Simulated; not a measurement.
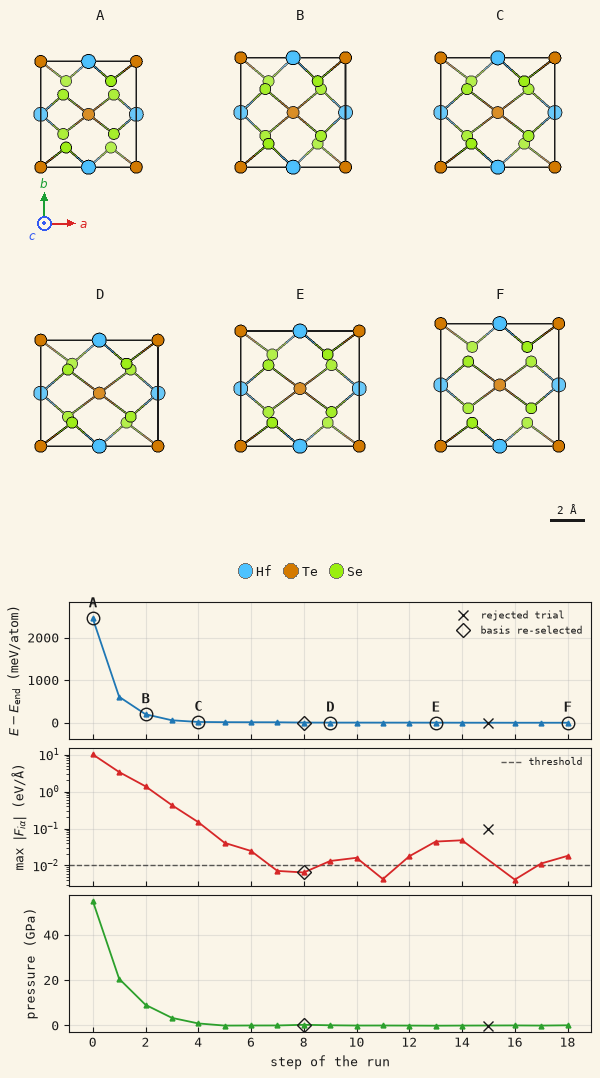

Frames of a relaxation of crystalline HfTeSe4 (built on the BPS4-23 type type), marked on the history of the run. Style: ball-and-stick. Shown: the conventional cell (2 times the calculation's cell), along the c axis. Lengths and directions refer to the drawn axes.

These are results of an electronic-structure code, DFT, PBEsol, plane waves, PAW, not measurements. Set-up: plane-wave cutoff 420 eV; k-point mesh 6 × 6 × 6; occupations fermi dirac; smearing width 0.03 eV; no spin polarisation; cell and atoms relaxed; force threshold 0.01 eV/Å; at most 120 steps.

What happens along the run?

The run was cut off at its time limit before the relaxation converged, so the last structure is only a point on the way. Over 16 accepted moves (18 points after the start) the energy falls by 2454 meV per atom. The largest force component goes from 10 to 0.018 eV/Å. The pressure goes from 54.98 to 0.09 GPa. The line search rejected the trial step at point 15 of the run. At 1 point the geometry stayed and the basis and grid were re-selected for the new cell (energy shift of 7.0 meV per atom at most each time). The largest moves relative to the cell, 0.38 Å, are those of Se atoms. Te and Hf stay in place. Cell: a 5.649 → 6.973 Å (+23.5 %), b 6.248 → 7.242 Å (+15.9 %), c 9.946 → 8.481 Å (−14.7 %). Volume +22.0 %. Near-neighbour distances that change, for instance: Hf–Te 2.824 → 3.487 Å, Se–Se 3.206 → 3.826 Å, Se–Te 2.193 → 2.670 Å, Hf–Se 2.081 → 2.510 Å. Among the angles between lasting bonds that change: Se–Te–Se 93.9° → 91.6°. The space group stays I222 (No. 23). From step 0 to 2: Se atoms move most (0.26 Å), volume +17.6 %, energy −2254 meV per atom. From step 2 to 4: Se atoms move most (0.03 Å), volume +9.0 %, energy −181 meV per atom. From step 4 to 9: Se atoms move most (0.06 Å), volume −4.6 %, energy −15.1 meV per atom. From step 9 to 13: Se atoms move most (0.15 Å), volume +1.7 %, energy −1.2 meV per atom. From step 13 to 18: Se atoms move most (0.15 Å), volume −1.9 %, energy −1.9 meV per atom.

Run time: the PBEsol relaxation behind this (6 atoms in its input) was stopped at its time limit after 9.3 min of wall time on 2 threads of Arm Neoverse V2, with a peak memory of 0.81 GiB. Launch command: `dft run input.yaml --threads 2 --pin off --max-ram 2211MiB --backend cpu --events-out ev --progress --plain --runs-dir out`. The host was shared with other jobs. The program was a development build.
